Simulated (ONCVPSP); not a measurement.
**Pseudopotential generation, with input and output: Ni**

System: nickel (Ni, Z = 28), core [Ar], reference valence 3d9 4s1, valence charge 10.
Method: ONCV potential, LDA (Perdew-Zunger), scalar-relativistic, made with ONCVPSP 4.0.1.

### Input
```
# ATOM AND REFERENCE CONFIGURATION
# atsym  z   nc   nv     iexc    psfile
  Ni 28.00    5    2        3      upf
#
#   n    l    f
    1    0    2.00
    2    0    2.00
    2    1    6.00
    3    0    2.00
    3    1    6.00
    3    2    9.00
    4    0    1.00
#
# PSEUDOPOTENTIAL AND OPTIMIZATION
# lmax
    2
#
#   l,   rc,      ep,       ncon, nbas, qcut
    0    2.50    0.00    4    9    3.00
    1    2.70    0.45    4    8    2.60
    2    1.40    0.00    5    9    9.60
#
# LOCAL POTENTIAL
# lloc, lpopt,  rc(5),   dvloc0
    2    5    1.40    0.00
#
# VANDERBILT-KLEINMAN-BYLANDER PROJECTORs
# l, nproj, debl
    0    3    3.90
    1    2    3.30
    2    0    3.30
#
# MODEL CORE CHARGE
# icmod, fcfact, rcfact
    4    0.55    0.00
#
# LOG DERIVATIVE ANALYSIS
# epsh1, epsh2, depsh
   -2.00    5.00    0.02
#
# OUTPUT GRID
# rlmax, drl
    6.00    0.01
#
# TEST CONFIGURATIONS
# ncnf
    4
# nvcnf
#   n    l    f
    2
    3    2    8.00
    4    0    2.00
#
    2
    3    2    8.00
    4    0    1.00
#
    2
    3    2    8.00
    4    0    0.00
#
    3
    3    2    7.00
    4    0    2.00
    4    1    1.00
#
```

Hardware: 1 CPU thread, shared host.

Command:
```bash
oncvpsp.x < Ni.dat > Ni.out
```

### The program's output (extracts)
```
ONCVPSP  (Optimized Norm-Conservinng Vanderbilt PSeudopotential)
scalar-relativistic version 4.0.1

#   n    l    f        energy (Ha)
    1    0    2.00    -3.0098329E+02
    2    0    2.00    -3.5804650E+01
    2    1    6.00    -3.0820927E+01
    3    0    2.00    -3.8762422E+00
    3    1    6.00    -2.4387584E+00
    3    2    9.00    -1.8079212E-01
    4    0    1.00    -1.7409602E-01

Reference configufation results
  iterations    38
  all-electron total energy (Ha)   -1.51811604D+03

Begin loop to  construct optimized pseudo wave functions
and semi-local pseudopoentials for all angular momenta

   Wellstate for l =  0  n =  7
     eigenvalue =   3.7259
     asymptotic potential =   4.2259
     half-point radius =  4.2031

   Wellstate for l =  0  n =  9
     eigenvalue =   7.6259
     asymptotic potential =   8.1259
     half-point radius =  4.2977

Calculating optimized projector #   1

 for l=   0

    Fraction of norm inside rc  0.401771
    Optimizing pswf for qcut=   3.00 a_B^-1,  ecut=   4.49 Ha
    Residual kinetic energy error=  3.11D-04 Ha

    Energy error per electron        Cutoff
         Ha          eV             Ha
         0.01000     0.27211        2.09
         0.00100     0.02721        3.72
         0.00010     0.00272       10.85
         0.00001     0.00027       35.97

Calculating optimized projector #   2

 for l=   0

    Fraction of norm inside rc  0.177708
    Optimizing pswf for qcut=   3.00 a_B^-1,  ecut=   4.49 Ha
    Residual kinetic energy error=  2.13D-01 Ha

    Energy error per electron        Cutoff
         Ha          eV             Ha
         0.01000     0.27211       26.73
         0.00100     0.02721       47.75
         0.00010     0.00272       54.57
         0.00001     0.00027       78.66

Calculating optimized projector #   3

 for l=   0

    Fraction of norm inside rc  0.107881
    Optimizing pswf for qcut=   3.00 a_B^-1,  ecut=   4.49 Ha
    Residual kinetic energy error=  1.10D+00 Ha

    Energy error per electron        Cutoff
         Ha          eV             Ha
         0.01000     0.27211       15.57
         0.00100     0.02721       31.74
         0.00010     0.00272       49.60
         0.00001     0.00027       69.48

WARNING wellstate: moderately localized bound state found for n= 4 l=  1
WARNING scattering state with energy  0.05000000
WARNING will be used for the first projector

   Wellstate for l =  1  n =  4
     eigenvalue =   0.0500
     asymptotic potential =   0.5500
     half-point radius =  5.0118

   Wellstate for l =  1  n =  7
     eigenvalue =   3.3500
     asymptotic potential =   3.8500
     half-point radius =  4.6136

Calculating optimized projector #   1

 for l=   1

    Fraction of norm inside rc  0.379103
    Optimizing pswf for qcut=   2.60 a_B^-1,  ecut=   3.38 Ha
    Residual kinetic energy error=  2.99D-04 Ha

    Energy error per electron        Cutoff
         Ha          eV             Ha
         0.01000     0.27211        0.90
         0.00100     0.02721        1.64
         0.00010     0.00272        9.24
         0.00001     0.00027       25.86

Calculating optimized projector #   2

 for l=   1

    Fraction of norm inside rc  0.197097
    Optimizing pswf for qcut=   2.60 a_B^-1,  ecut=   3.38 Ha
    Residual kinetic energy error=  2.82D-01 Ha

    Energy error per electron        Cutoff
         Ha          eV             Ha
         0.01000     0.27211        7.36
         0.00100     0.02721       23.42
         0.00010     0.00272       36.21
         0.00001     0.00027       40.98

Calculating optimized projector #   1

 for l=   2

    Fraction of norm inside rc  0.753965
    Optimizing pswf for qcut=   9.60 a_B^-1,  ecut=  46.06 Ha
    Residual kinetic energy error=  1.46D-03 Ha

    Energy error per electron        Cutoff
         Ha          eV             Ha
         0.01000     0.27211       39.61
         0.00100     0.02721       49.78
         0.00010     0.00272      142.63
         0.00001     0.00027      167.91

Construct Vanderbilt / Kleinmman-Bylander projectors

B matrix Hermiticity error, ll=   0
   1   2    8.8598E-05
   1   3    1.3965E-04
   2   3   -1.8588E-04

  Orthonormal projector coefficients  1.7252E+01  7.5343E+00  1.6229E+00

B matrix Hermiticity error, ll=   1
   1   2    5.9542E-05

  Orthonormal projector coefficients  8.8152E+00  6.1175E-01

Model core correction analysis
  based on d2Exc/dn_idn_j

d2excae - all-electron derivatives

   -2.350576D-02   -7.768451D-03
   -7.765088D-03   -3.294745D-02

d2excps - pseudofunction derivatives with no core correction

   -4.007883D-02   -8.877800D-03
   -8.874915D-03   -3.326762D-02

rms 2nd derivative error    8.325137E-03

rmatch, rhocmatch    0.8080   15.5074

Coarse scan for minimum error
  matrix elements: rms 2nd-derivative errors (mHa)
  column index : amplitude prefactor to rhocmatch
  row index : scale prefactor to rmatch

         1.500  2.000  2.500  3.000  3.500  4.000  4.500  5.000  5.500  6.000

  1.0    7.175  6.884  6.620  6.376  6.151  5.941  5.744  5.558  5.382  5.216
  1.1    6.750  6.356  5.999  5.673  5.374  5.095  4.836  4.594  4.366  4.151
  1.2    6.269  5.761  5.307  4.896  4.520  4.175  3.855  3.559  3.282  3.024
  1.3    5.742  5.120  4.568  4.074  3.627  3.221  2.848  2.505  2.189  1.896
  1.4    5.187  4.452  3.809  3.239  2.731  2.272  1.857  1.480  1.137  0.827
  1.5    4.616  3.776  3.052  2.419  1.859  1.361  0.915  0.521  0.221  0.299
  1.6    4.044  3.112  2.319  1.633  1.033  0.504  0.069  0.406  0.790  1.142
  1.7    3.485  2.474  1.627  0.904  0.286  0.294  0.773  1.207  1.599  1.955
  1.8    2.951  1.882  1.009  0.351  0.509  1.029  1.512  1.947  2.338  2.692
  1.9    2.459  1.373  0.611  0.647  1.183  1.717  2.199  2.630  3.017  3.367

Nelder-Mead iteration
 converged in  20 steps
amplitude prefactor, scale prefactor
    4.1536    1.6435

Optimized Teter model core charge

d2excps - pseudofunction derivatives with core correction

   -2.350240D-02   -7.772466D-03
   -7.769185D-03   -3.293688D-02

rms 2nd derivative error    6.242768E-06

Pseudoatom total energy  -38.010083

Diagnostic tests using Vanderbilt-Kleinman-Bylander pseudopotentials
  1 or more projectors used as specified by nproj input data

   l    rcore       rmatch      e in        delta e   norm test  slope test

   0   2.5027172   2.5787051  -0.1740960  -0.0000005   1.0000099   1.0000175
   0   2.5027172   2.5787051   3.7259040   0.0000333   1.0002074   1.0002074
   0   2.5027172   2.5787051   7.6259040   0.0002154   1.0001617   1.0001617

   1   2.7051137   2.7872468   0.0500000   0.0000004   1.0000063   1.0000063
   1   2.7051137   2.7872468   3.3500000   0.0000299   1.0000634   1.0000634

   2   1.4009017   1.4434361  -0.1807921  -0.0000015   0.9999963   1.0000043

 Testing for bound ghosts
   n   l    E NL Schr. Eq   E Basis Diag.   E Cutoff

   1   0       -0.174097       -0.171037     71.19

   2   1       -0.031069       -0.014627     41.11

 Testing for highly-localized positive-energy ghosts
       l    <radius>/rc     E Basis Diag.   E Cutoff

       0        0.308824        2.023068     71.19  WARNING - GHOST(+)

       1        0.628449        2.314952     41.11  WARNING - GHOST(+)

Test configuration 0

   n   l     f        eae           eps        diff
   1   0  2.0000 -300.98329295
   2   0  2.0000  -35.80465013
   2   1  6.0000  -30.82092679
   3   0  2.0000   -3.87624221
   3   1  6.0000   -2.43875839
   3   2  9.0000   -0.18079212   -0.18079361   -1.49D-06
   4   0  1.0000   -0.17409602   -0.17409650   -4.81D-07

    Total energies and differences
      AE_ref= -1.51811604D+03  AE_tst= -1.51811604D+03  dif=  0.00D+00
      PS_ref= -3.80100828D+01  PS_tst= -3.80100828D+01  dif=  2.27D-13
      PSP excitation error= -2.27D-13

Test configuration 1

   n   l     f        eae           eps        diff
   1   0  2.0000 -301.16582000
   2   0  2.0000  -36.00848393
   2   1  6.0000  -31.02256748
   3   0  2.0000   -4.06073541
   3   1  6.0000   -2.61863868
   3   2  8.0000   -0.33581159   -0.34365259   -7.84D-03
   4   0  2.0000   -0.21557293   -0.21495274    6.20D-04

    Total energies and differences
      AE_ref= -1.51811604D+03  AE_tst= -1.51805612D+03  dif=  5.99D-02
      PS_ref= -3.80100828D+01  PS_tst= -3.79465282D+01  dif=  6.36D-02
      PSP excitation error= -3.63D-03

Test configuration 2

   n   l     f        eae           eps        diff
   1   0  2.0000 -301.50534116
   2   0  2.0000  -36.34081074
   2   1  6.0000  -31.35551859
   3   0  2.0000   -4.39845196
   3   1  6.0000   -2.95674424
   3   2  8.0000   -0.67107991   -0.67947034   -8.39D-03
   4   0  1.0000   -0.49657361   -0.49648960    8.40D-05

    Total energies and differences
      AE_ref= -1.51811604D+03  AE_tst= -1.51770330D+03  dif=  4.13D-01
      PS_ref= -3.80100828D+01  PS_tst= -3.75940980D+01  dif=  4.16D-01
      PSP excitation error= -3.24D-03

Test configuration 3

   n   l     f        eae           eps        diff
   1   0  2.0000 -301.89883254
   2   0  2.0000  -36.72305522
   2   1  6.0000  -31.73873544
   3   0  2.0000   -4.78748240
   3   1  6.0000   -3.34604564
   3   2  8.0000   -1.05495113   -1.06548077   -1.05D-02

    Total energies and differences
      AE_ref= -1.51811604D+03  AE_tst= -1.51705432D+03  dif=  1.06D+00
      PS_ref= -3.80100828D+01  PS_tst= -3.69445072D+01  dif=  1.07D+00
      PSP excitation error= -3.86D-03

Test configuration 4

   n   l     f        eae           eps        diff
   1   0  2.0000 -301.47798181
   2   0  2.0000  -36.34801587
   2   1  6.0000  -31.35929758
   3   0  2.0000   -4.36398851
   3   1  6.0000   -2.91539375
   3   2  7.0000   -0.60445220   -0.63051462   -2.61D-02
   4   0  2.0000   -0.30394263   -0.30526728   -1.32D-03
   4   1  1.0000   -0.10131636   -0.09955754    1.76D-03

    Total energies and differences
      AE_ref= -1.51811604D+03  AE_tst= -1.51766453D+03  dif=  4.52D-01
      PS_ref= -3.80100828D+01  PS_tst= -3.75373351D+01  dif=  4.73D-01
      PSP excitation error= -2.12D-02
```

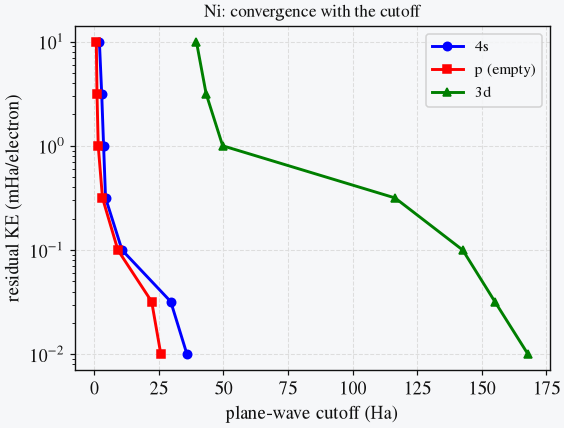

Figure 1. Residual kinetic energy of the pseudo-waves (the first of each channel, and further valence shells) beyond the plane-wave cutoff, as the generator prints it.

- Cutoffs for 1 mHa per electron: 3d: 50 Ha; 4s: 3.7 Ha; p (empty): 1.6 Ha.
- Hardest wave at 1 mHa per electron: 3d, with rc = 1.40 bohr and qcut = 9.6 1/bohr. The optimisation minimises, but can't always remove, the kinetic energy above qcut²/2 = 46.1 Ha, and a larger rc would as a rule soften the wave at some cost in transferability.
- Cutoffs for the occupied states: 50 Ha for 1 mHa and 143 Ha for 0.1 mHa per electron. The first is set by 3d.

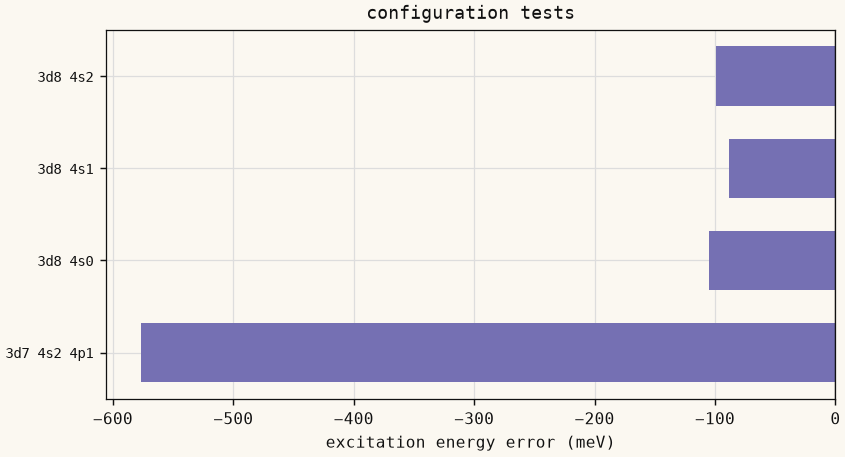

Figure 2. Errors, all-electron minus pseudo, of the energies of valence configurations relative to the unpolarised reference 3d9 4s1.

- Worst configuration: 3d7 4s2 4p1 (neutral): the error is -577 meV on an all-electron energy of +12.29 eV relative to the reference, or 4.7 %.
- Errors in meV: 3d8 4s2: -99; 3d8 4s1: -88; 3d8 4s0: -105; 3d7 4s2 4p1: -577.

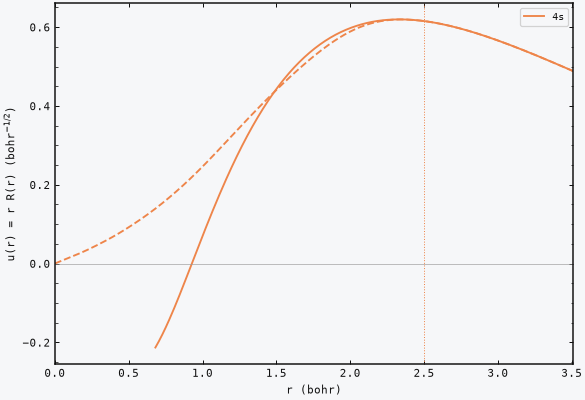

Figure 3. Pseudo-waves (dashed) against the all-electron radial functions (solid). Dotted lines mark the matching radii. The innermost oscillations of some all-electron curves aren't drawn. Pseudo-waves: 4s has no node.

### Summary

- outcome: generated, with a spurious state above the valence levels
- cutoffs needed: 50 Ha and 143 Ha (the cutoffs at which the residual kinetic energy of the hardest occupied pseudo-wave falls to 1 and 0.1 mHa per electron)
- ghost test: no bound ghost flagged; GHOST(+) flagged for s at 55.1 eV, p at 63.0 eV
- largest excitation error: -577 meV (all-electron minus pseudo) for 3d7 4s2 4p1, out of 4 test configurations
- rms error of d²Exc/dni dnj: 8.33 mHa without and 0.01 mHa with the model core
- clearest signs, in the scattering phases, of states that the all-electron atom lacks: s near 2.0 Ha, p near 2.3 Ha
- range over which the phases arctan(r R′/R) at the test radius agree within 0.05 rad (a looser test near the poles than one of phase shifts): s: up to about 1.6 Ha; p: up to about 1.7 Ha; d: between about -0.6 and 0.9 Ha; f: not judged, local potential alone
- wall time: 4.8 s

### Remarks

The scattering phases show an s state near 2.0 Ha, 2.2 Ha above the channel's reference energy, that the all-electron atom lacks; it spoils states at that energy. An excitation error of 577 meV in its own tests makes this a poorly transferable potential. Warnings of the program, in the generation or the tests: wellstate: moderately localized bound state found for n= 4 l= 1.
